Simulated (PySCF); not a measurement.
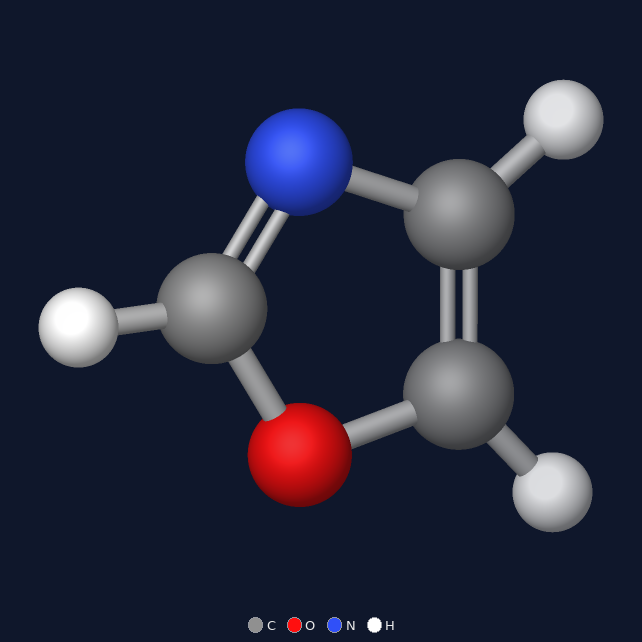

Rendered structure (ball-and-stick style). Double and triple bonds are drawn as two and three sticks.

Computed geometry: PBE0-D3(BJ)/def2-SVP optimisation. No frequency run is at hand to confirm it as a minimum.

Identify the structure.

It has 8 atoms: 3 carbon, 3 hydrogen, 1 nitrogen and 1 oxygen (C3H3NO). Its SMILES string is `c1cocn1`. Independent rings (smallest set): 1 of 5 members, 1 of them aromatic. The point group is Cs. All atoms lie on one plane. Coordination: 3 C trigonal planar; 1 O bent; 1 N bent.

Time and hardware: the PBE0-D3(BJ)/def2-SVP geometry optimisation behind this (8 atoms in its input) took 33 s of wall time on one thread of Arm Neoverse N1, with a peak memory of 0.35 GiB. The host was shared, so the time is rough.
